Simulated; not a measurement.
# Stack of 1T-HgBr2 under 1T-TiS2, shifted by two thirds of the diagonal in a perpendicular field, part 4 of 4

What dipole does a perpendicular field induce in the stack of 1T-HgBr2 under 1T-TiS2, shifted by two thirds of the diagonal, and does the gap follow? A positive field points along +c.

Plane-wave DFT, LDA, built-in PAW (the session's first sound run).

So far, gap along the path (eV): step 3 (single point, field 0, start network, LDA) 0.481; step 7 (field -0.2 V/Å, LDA) 0.393; step 8 (field 0.35 V/Å, LDA) 0.492; step 10 (PBE spin-orbit, k-mesh 12×12×1, other threshold) 0.450; step 12 (PBE spin-orbit, k-mesh 12×12×1, field 0.1 V/Å) 0.519.

**14. Varying the input: basis.xc_grid = 4 (continued)**

The electronic bands at the labelled points (eV, zero at the Fermi level of the run, which the smearing sets inside the gap):

```
point  band 26  band 27  band 28  band 29  band 30  band 31  band 32  band 33
    Γ    -0.40    -0.40    -0.21    -0.21     0.28     0.28     1.17     1.65
    M    -1.77    -1.71    -1.14    -0.87     0.33     1.13     1.14     1.34
    K    -2.32    -2.08    -1.63    -1.38     0.66     1.44     1.45     1.66
    Γ    -0.40    -0.40    -0.21    -0.21     0.28     0.28     1.17     1.65
```

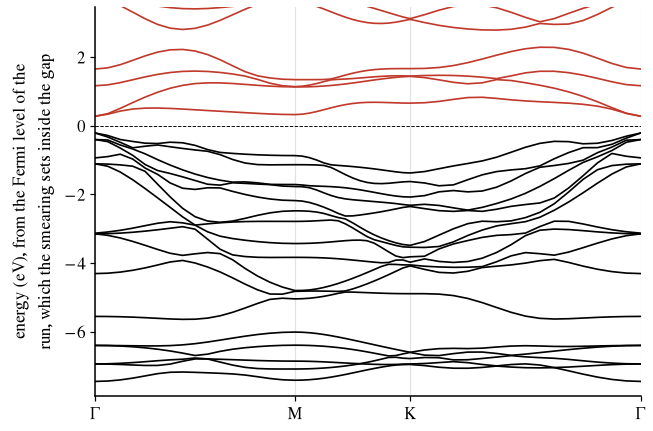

Electronic bands along the path; lines of filled and empty bands in two colours.

```
                               quantity  this run  earlier run  difference
          dipole along the normal (e·Å)   0.05252      0.05252      3.8e-8
                gap along the path (eV)    0.4882       0.4882           0
smallest direct gap along the path (eV)    0.4882       0.4882           0
```

Nothing in the table moves by 0.01 in its unit (for the dipole 0.5 % and 5e-5 e·Å).

**15. Varying the input: basis.ecutwfc = "700 eV"**

Another changed input: it repeats the earlier run at 0.1 V/Å with basis.ecutwfc to 700 eV.

Input file input.yaml:

```yaml
crystal:
  lattice:
    - [3.5605338022, 0.0, 0.0]
    - [-1.7802669011, 3.0835127237, 0.0]
    - [0.0, 0.0, 27.5665932968]
  atoms:
    - { symbol: Br, position: [0.6666666667, 0.3333333333, 0.3264821265] }
    - { symbol: Hg, position: [0.0, 0.0, 0.3919471554] }
    - { symbol: Br, position: [0.3333333333, 0.6666666667, 0.4577273587] }
    - { symbol: S, position: [0.3333333333, 0.6666666667, 0.5787977699] }
    - { symbol: Ti, position: [0.6666666667, 0.3333333333, 0.6262257342] }
    - { symbol: S, position: [0.0, 0.0, 0.6735178735] }
kpoints:
  mp_grid: { grid: [18, 18, 1] }
  band_path:
    path: [[0, 0, 0], [0.5, 0, 0], [0.33333333, 0.33333333, 0], [0, 0, 0]]
    npoints: 16
hamiltonian:
  xc: lda
scf:
  occupations: { method: fermi_dirac, width: 0.05 }
  convergence: { dr2_threshold: 1.0e-10 }
efield:
  axis: 3
  dipole_correction: true
  ramp_position: 0.9547
  ramp_width: 0.0852
  amplitude: 0.1
output:
  write_potential: true
  write_density: true
  volumetric_format: npy
basis:
  ecutwfc: "700 eV"
```

Run with:

```sh
$ dft run input.yaml --threads 4 --pin off --max-ram 6144MiB --backend cpu --events-out ev --progress --plain --runs-dir out
```

Numbers of over 12 decimals in the logs are rounded to 6 here.

The log of the run:

```text
[...]
Crystal: 6 atoms, lattice volume = 302.652 Å³
Basis set: ecut = 700 eV, 12809 PW (Γ)
Bands: 35, of which v1, the nominal top of the filled ones, is band 29 counted from 1 (28 counted from 0)
Symmetry: 6 space group operations
[...]
k-points: 37 of 324 (time reversal used)
[...]
SCF iter   1: F=—  HF=-23105.643330 eV  |F-HF|=—  |Δ(HF+E_count)|=         —  Δρ=3.49e-2  dr2=6.56e0  ethr=3.10e-3  p=0.071 e·Å  D=4.23e-2 V/Å  ΔV_dip=-1.17 eV  dr2_dipole=1.31e-1  V_vac-E_F(+/−)=6.99/5.69 eV  ⟨swp⟩=11.9  Hψ=7350  notcnv=0
[...]
SCF iter  15: F=-23103.993111 eV  HF=-23103.993111 eV  |F-HF|=6.55e-11  |Δ(HF+E_count)|=  4.73e-11  Δρ=9.00e-8  dr2=3.17e-11  ethr=1.00e-12  p=0.053 e·Å  D=3.14e-2 V/Å  ΔV_dip=-0.87 eV  dr2_dipole=9.39e-13  V_vac-E_F(+/−)=6.75/5.16 eV  ⟨swp⟩=4.2  Hψ=3471  notcnv=0
SCF 1 converged in 15 iterations: F = -23103.993111 eV  dr2 = 3.17e-11
[...]
SCF converged after 15 iterations
Free energy (F): -23103.993111 eV
[...]
Internal energy: -23103.992941 eV  (E = F + TS)
E sigma→0 (E₀):  -23103.993026 eV
Entropy (-TS):   -0.000170 eV (-0.028 meV/atom)
Fermi energy:    -0.033815 eV
Dipole field:    D = 0.031405 V/Å  (p = 0.052526 e·Å, saw-weighted, corrected)
Work function:   not extracted (applied field tilts the vacuum); planar V_es + V_field profile in the machine report
[...]
--- Band table (eV; the first three rows and the last of 37) ---
  k-point 0: bands = [... 25 lower, -0.4367, -0.4367, -0.2454, -0.2454, 0.2428, 0.2428, 1.1315, 1.6187, ... 2 higher]
  k-point 1: bands = [... 25 lower, -0.6300, -0.5424, -0.4914, -0.4148, 0.3749, 0.4346, 1.2046, 1.7195, ... 2 higher]
  k-point 2: bands = [... 25 lower, -1.0383, -0.7750, -0.6694, -0.5195, 0.4709, 0.7314, 1.3532, 1.9446, ... 2 higher]
  k-point 36: bands = [... 25 lower, -2.3509, -2.1110, -1.6596, -1.4101, 0.6248, 1.4042, 1.4140, 1.6302, ... 2 higher]
```

Wall time 39 s (4 threads of Arm Neoverse V2, shared host); peak memory 1.5 GiB; 2.6 min of CPU time.

This step gave:

```
energy at zero smearing : -23103.9930 eV
dipole along the normal : 0.05253 e·Å
```

Electronic bands along the path, in eV, zero at the Fermi level of the run, which the smearing sets inside the gap:

(Unchanged from step 14.)

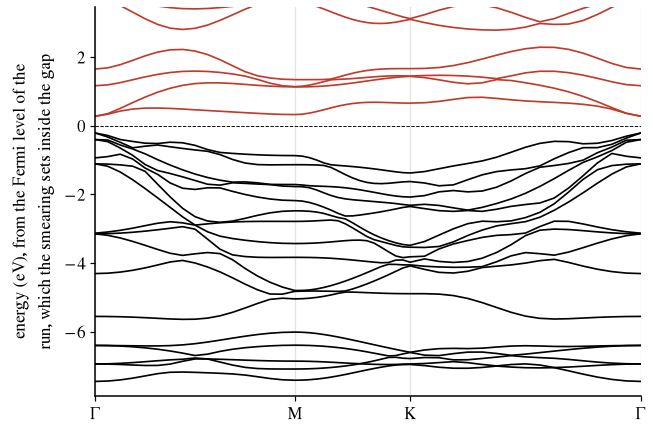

Electronic bands along the path; lines of filled and empty bands in two colours.

```
                               quantity  this run  earlier run  difference
          dipole along the normal (e·Å)   0.05253      0.05252      8.5e-6
                gap along the path (eV)    0.4882       0.4882      6.0e-6
smallest direct gap along the path (eV)    0.4882       0.4882      6.0e-6
```

Nothing in the table moves by 0.01 in its unit (for the dipole 0.5 % and 5e-5 e·Å).

**16. Summary of results**

```json
{
 "gap without field": "0.481 eV",
 "ionisation energy, upper face": "6.34 eV",
 "electron affinity, upper face": "5.86 eV",
 "step between the vacuum levels": "0.194 eV",
 "equivalent conductor thickness, atoms held": "10.6 Å",
 "largest split over 2k that stays linear in k at 0 V/Å": "0.278 eV Å",
 "largest split over 2k that stays linear in k at 0.1 V/Å": "0.165 eV Å"
}
```

In words: The induced dipole equals that of a perfect conductor 10.61 Å thick, while the outer atoms lie 9.57 Å apart; an out-of-plane ε follows only once a thickness t is chosen, by 1 − 1/ε = 10.61 Å / t. The two faces differ: the vacuum level above lies 0.19 eV higher than the one below. The gap goes from 0.48 eV to 0.49 eV at 0.35 V/Å. With the field reversed the gap is 0.39 eV at -0.2 V/Å. Semilocal functionals give gaps that are too small, and excitons are not included. The field series itself is without spin-orbit coupling.

[Logs are printed without paths, hosts, clocks, repeated set-up lines and the standing remarks that a program may print on its own settings, such as how far it seeks lower states.]

[Hosts, paths, dates, database ids (printed as entryN), source tags and the programs' standing remarks are cut or masked in the printed files.]

[Maps of the electrostatic potential energy from the program leave out the sawtooth potential of an applied field or a dipole correction, so their vacuum need not be flat; planar profiles and work functions include it.]
